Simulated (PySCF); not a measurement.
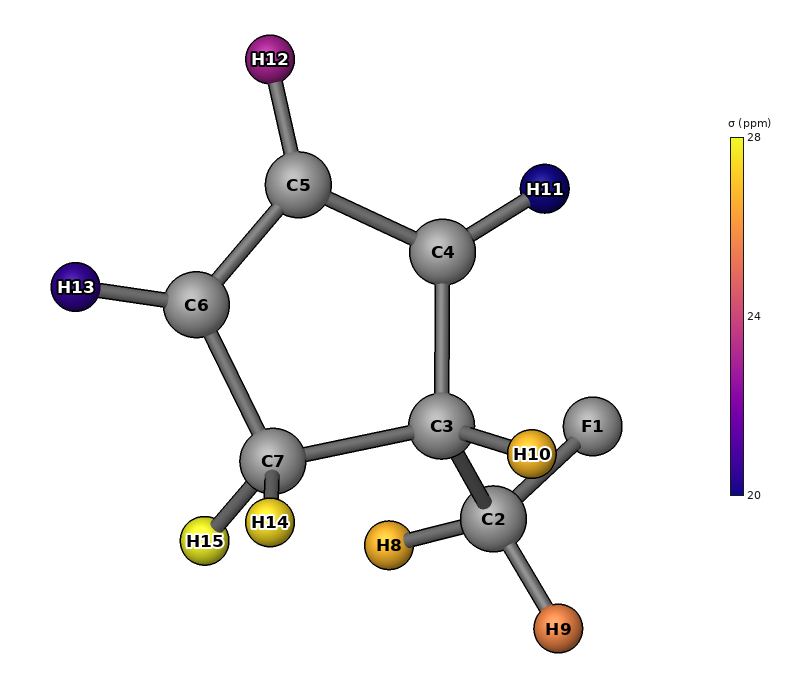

Atoms are coloured by their isotropic NMR shieldings (H only, the others grey). Charge +1, singlet. Geometry: an image of a reaction path computed with GFN2-xTB, not a minimum. Method: GIAO PBE0/pcSseg-1 NMR shielding, non-relativistic, gas phase (PySCF 2.14.0).

List the isotropic NMR shieldings of the H atoms.

```csv
atom,σ (ppm)
H8,26.78
H9,25.69
H10,26.89
H11,20.03
H12,23.04
H13,20.56
H14,27.48
H15,27.89
```

Cost: the PBE0/pcSseg-1 NMR shielding run behind this (15 atoms in its input) took 13 s of wall time on one thread of Arm Neoverse V2, with a peak memory of 0.76 GiB. The host was shared, so the time is rough.
